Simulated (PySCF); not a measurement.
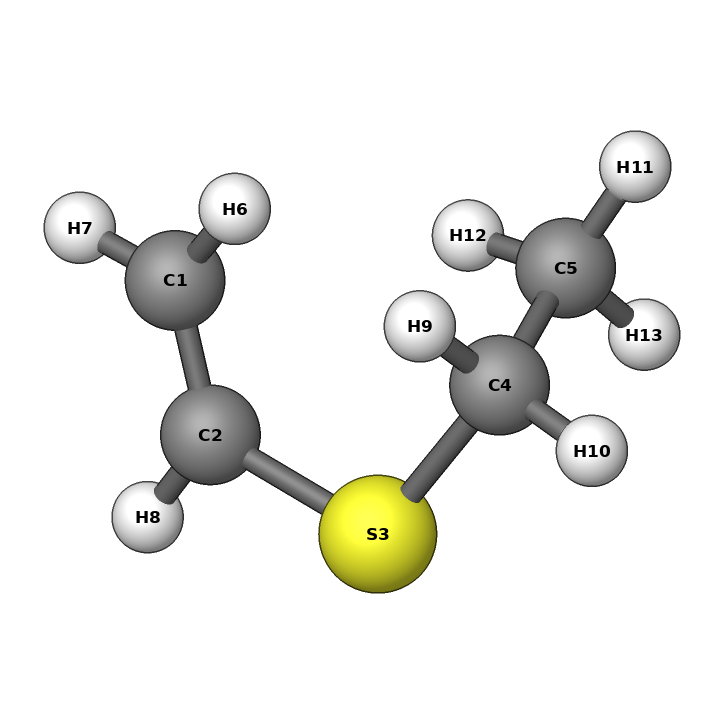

Geometry: a frame of a GFN2-xTB molecular-dynamics simulation, not a minimum. Level of theory: GIAO PBE0/pcSseg-1 NMR shielding, non-relativistic, gas phase (PySCF 2.14.0). Principal shieldings σ11 ≤ σ22 ≤ σ33, span Ω = σ33 − σ11, skew κ = 3(σiso − σ22)/Ω.

Give the shielding tensors of the C atoms.

```json
{"atom": "C1", "σ11": "−32.2", "σ22": "83.9", "σ33": "180.9", "σiso": "77.5", "Ω": "213.1", "κ": "−0.09"}
{"atom": "C2", "σ11": "−71.7", "σ22": "61.4", "σ33": "152.4", "σiso": "47.4", "Ω": "224.1", "κ": "−0.19"}
{"atom": "C4", "σ11": "142.0", "σ22": "163.7", "σ33": "176.3", "σiso": "160.7", "Ω": "34.3", "κ": "−0.26"}
{"atom": "C5", "σ11": "147.8", "σ22": "186.3", "σ33": "190.5", "σiso": "174.9", "Ω": "42.7", "κ": "−0.81"}
```

Shieldings and span in ppm.

Cost: the PBE0/pcSseg-1 NMR shielding run behind this (13 atoms in its input) took 43 s (wall time) on one thread (processor not recorded).
